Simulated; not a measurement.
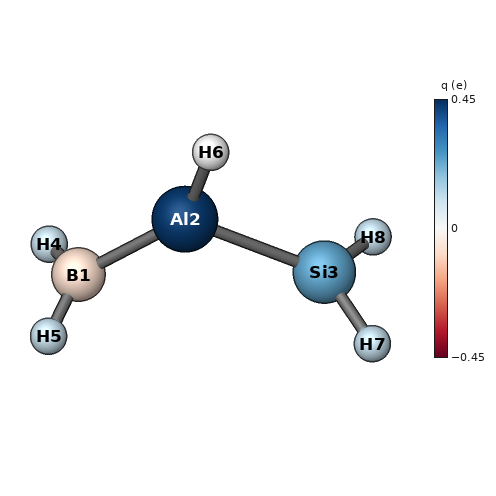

Atoms are coloured by their Mulliken charges. Charge +1, singlet. The geometry was computed by an optimisation with PBE0-D4/def2-TZVP. No frequency run is at hand to confirm it as a minimum. Method: RKS PBE0-D4/def2-TZVP.

Question: Which atom carries the highest charge (most positive or least negative)?

Answer: Al2 (0.43 e).

Question: And the lowest?

Answer: B1 (−0.08 e).

List the Mulliken charges.

| atom | value (e) |
| --- | --- |
| B1 | −0.08 |
| Al2 | 0.43 |
| Si3 | 0.24 |
| H4 | 0.10 |
| H5 | 0.10 |
| H6 | 0.00 |
| H7 | 0.11 |
| H8 | 0.11 |

Mulliken values depend strongly on the basis set and can even reverse the polarity of a bond.

Run time: the PBE0-D4/def2-TZVP relaxation behind this (8 atoms in its input) took 63 s of wall time on 2 threads of Arm Neoverse V1. The host was shared with other jobs. The program was a development build.
